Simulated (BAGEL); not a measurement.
**B2NH4Cl (SMILES NBBCl): HF/STO-3G (density fitting with qzvpp-jkfit)**

Aim: the electronic atomisation energy of B2NH4Cl at HF/STO-3G (density fitting with qzvpp-jkfit), from 5 runs. 

The results are computed with BAGEL 1.2.2.

23 further runs of the same task are left out: 2 that didn't finish, 21 set aside as unsound or not needed.

### 1 Starting point

B2NH4Cl: 8 atoms, total charge 0, spin state singlet. SMILES: `NBBCl`. Geometry: relaxed at GFN2-xTB. This is one conformer, not always the lowest.

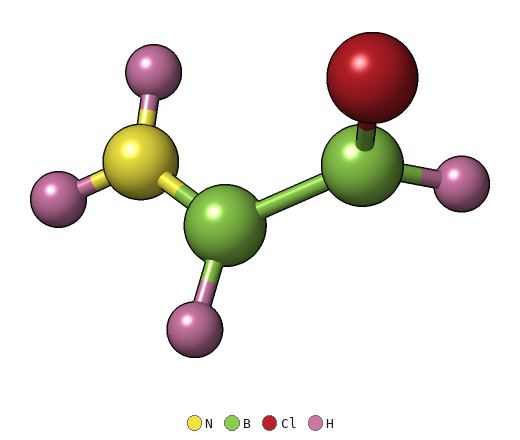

Viewed from a chosen angle; nitrogen yellow, boron green, chlorine red, hydrogen pink.

### 2 The energy at HF/STO-3G (density fitting with qzvpp-jkfit)

input.json

```json
{ "bagel": [

{
  "title": "molecule",
  "basis": "sto-3g",
  "df_basis": "qzvpp-jkfit",
  "angstrom": true,
  "geometry": [
    { "atom": "N", "xyz": [       0.819700,       0.828480,       0.721530 ] },
    { "atom": "B", "xyz": [       0.253870,       0.274990,      -0.412700 ] },
    { "atom": "B", "xyz": [      -0.794980,      -1.024820,      -0.411170 ] },
    { "atom": "Cl", "xyz": [      -2.484420,      -0.833070,      -0.240220 ] },
    { "atom": "H", "xyz": [       1.455950,       1.609070,       0.707580 ] },
    { "atom": "H", "xyz": [       0.637320,       0.506870,       1.658540 ] },
    { "atom": "H", "xyz": [       0.569610,       0.780820,      -1.431960 ] },
    { "atom": "H", "xyz": [      -0.457030,      -2.142340,      -0.591600 ] }
  ]
},

{
  "title": "hf"
},

{
  "title": "print",
  "file": "orbitals.molden",
  "orbitals": true
}

]}
```

Run with:

```
BAGEL_NUM_THREADS=1 BAGEL input.json > input.out
```

What it wrote:

```text
* using 1 threads per process

  ===============================================================
  ===============================================================

  *** Geometry ***

  { "atom" : "N", "xyz" : [      1.549009,      1.565600,      1.363494 ] },
  { "atom" : "B", "xyz" : [      0.479745,      0.519656,     -0.779890 ] },
  { "atom" : "B", "xyz" : [     -1.502294,     -1.936629,     -0.776999 ] },
  { "atom" : "Cl", "xyz" : [     -4.694873,     -1.574274,     -0.453950 ] },
  { "atom" : "H", "xyz" : [      2.751347,      3.040702,      1.337132 ] },
  { "atom" : "H", "xyz" : [      1.204360,      0.957845,      3.134186 ] },
  { "atom" : "H", "xyz" : [      1.076407,      1.475536,     -2.706012 ] },
  { "atom" : "H", "xyz" : [     -0.863662,     -4.048436,     -1.117962 ] },

  Number of auxiliary basis functions:      427

  Since a DF basis is specified, we compute 2- and 3-index integrals:
    o Being stored without compression. Storage requirement is 0.003 GB

  Number of basis functions:       28
  Number of electrons      :       38

    * METHOD: MOLECULE                             0.10

  *** RHF ***

  === Nuclear Repulsion ===
   118.4945033351

      * DIIS with orbital gradients will be used.

  === RHF iteration (sto-3g) ===
      0       -559.39006653          0.01318886           0.01
      1       -559.45027340          0.00353311           0.01
      2       -559.45425477          0.00102173           0.01
      3       -559.45465865          0.00018006           0.01
      4       -559.45467020          0.00005761           0.01
      5       -559.45467208          0.00001076           0.01
      6       -559.45467214          0.00000315           0.01
      7       -559.45467214          0.00000086           0.01
      8       -559.45467214          0.00000028           0.01
      9       -559.45467214          0.00000008           0.01
     10       -559.45467214          0.00000002           0.01
     11       -559.45467214          0.00000001           0.01
    * SCF iteration converged.

    * Permanent dipole moment:
           (   -0.924252,    -0.295776,    -0.512045) a.u.

    * METHOD: HF                                   0.21

    * METHOD: PRINT                                0.00

  ===============================================================
```

Wall time 0.73 s (1 thread of Intel Xeon 6975P-C (Granite Rapids), shared host); peak memory 0.08 GiB.

### 3 The B atom

job.json

```json
{ "bagel" : [

{
  "title" : "molecule",
  "basis" : "sto-3g",
  "df_basis" : "qzvpp-jkfit",
  "angstrom" : true,
  "geometry" : [
    { "atom" : "B", "xyz" : [       0.000000,       0.000000,       0.000000 ] }
  ]
},

{
  "title" : "uhf",
  "nopen" : 1
},

{
  "title" : "print",
  "file" : "orbitals.molden",
  "orbitals" : true
}

]}
```

Run the same way, it converges to -24.14912 Eh (log not shown).

### 4 The Cl atom, same level

calc.json

```json
{ "bagel" : [

{
  "title" : "molecule",
  "basis" : "sto-3g",
  "df_basis" : "qzvpp-jkfit",
  "angstrom" : true,
  "geometry" : [
    { "atom" : "Cl", "xyz" : [       0.000000,       0.000000,       0.000000 ] }
  ]
},

{
  "title" : "uhf",
  "nopen" : 1
},

{
  "title" : "print",
  "file" : "orbitals.molden",
  "orbitals" : true
}

]}
```

Run with:

```
BAGEL_NUM_THREADS=1 BAGEL calc.json > calc.out
```

What it wrote:

```text
* using 1 threads per process

  ===============================================================
  ===============================================================

  *** Geometry ***

  { "atom" : "Cl", "xyz" : [      0.000000,      0.000000,      0.000000 ] },

  Number of auxiliary basis functions:      128

  Since a DF basis is specified, we compute 2- and 3-index integrals:
    o Being stored without compression. Storage requirement is 0.000 GB

  Number of basis functions:        9
  Number of electrons      :       17

    * METHOD: MOLECULE                             0.01

  *** Open-shell HF ***

  === Nuclear Repulsion ===
     0.0000000000

      * DIIS with orbital gradients will be used.

  === UHF iteration (sto-3g) ===
      0       -454.54242124          0.00434537           0.00
      1       -454.54244900          0.00037058           0.00
      2       -454.54244920          0.00003160           0.00
      3       -454.54244920          0.00000000           0.00
    * SCF iteration converged.

    * S^2 (UHF) is 0.7500

    * Permanent dipole moment:
           (   -0.000000,    -0.000000,    -0.000000) a.u.

    * METHOD: UHF                                  0.02

    * METHOD: PRINT                                0.00

  ===============================================================
```

It took 0.46 s on 1 thread of Intel Xeon 6975P-C (Granite Rapids), shared host; peak memory 0.08 GiB.

### 5 The H atom

job.json

```json
{ "bagel": [

{
  "title": "molecule",
  "basis": "sto-3g",
  "df_basis": "qzvpp-jkfit",
  "angstrom": true,
  "geometry": [
    { "atom": "H", "xyz": [       0.000000,       0.000000,       0.000000 ] }
  ]
},

{ "title": "uhf", "nopen": 1 },

{ "title": "print", "file": "orbitals.molden", "orbitals": true }

]}
```

Run the same way, it converges to -0.46658 Eh (log not shown).

### 6 The N atom

job.json

```json
{ "bagel" : [

{
  "title" : "molecule",
  "basis" : "sto-3g",
  "df_basis" : "qzvpp-jkfit",
  "angstrom" : true,
  "geometry" : [
    { "atom" : "N", "xyz" : [    0.000000,    0.000000,    0.000000 ] }
  ]
},
{ "title" : "uhf", "nopen" : 3 },
{ "title" : "print", "file" : "orbitals.molden", "orbitals" : true }

]}
```

Run the same way, it converges to -53.71912 Eh (log not shown).

### 7 What came out

At HF/STO-3G (density fitting with qzvpp-jkfit):

| quantity | value |
| --- | --- |
| molecule: total energy | -559.45467 Eh |
| molecule: dipole moment | 2.79 D |
| molecule: HOMO energy | -9.33 eV |
| molecule: LUMO energy | 6.26 eV |
| molecule: HOMO–LUMO gap | 15.59 eV |
| B atom: total energy | -24.14912 Eh |
| B atom: dipole moment | 0.00 D |
| B atom: ⟨S²⟩ | 0.750 |
| Cl atom: total energy | -454.54245 Eh |
| Cl atom: dipole moment | 0.00 D |
| Cl atom: ⟨S²⟩ | 0.750 |
| H atom: total energy | -0.46658 Eh |
| H atom: dipole moment | 0.00 D |
| H atom: ⟨S²⟩ | 0.750 |
| N atom: total energy | -53.71912 Eh |
| N atom: dipole moment | 0.00 D |
| N atom: ⟨S²⟩ | 3.750 |
| electronic atomisation energy | 27.988 eV |

Taking the molecule apart into free atoms costs 27.99 eV (645 kcal/mol), before zero-point energy and without spin-orbit coupling. Hartree–Fock lacks the correlation of the bonding pairs, which as a rule makes this value much too low; in minimal bases other errors can mask that. In a minimal basis such a difference can be off by several eV, whatever the method.
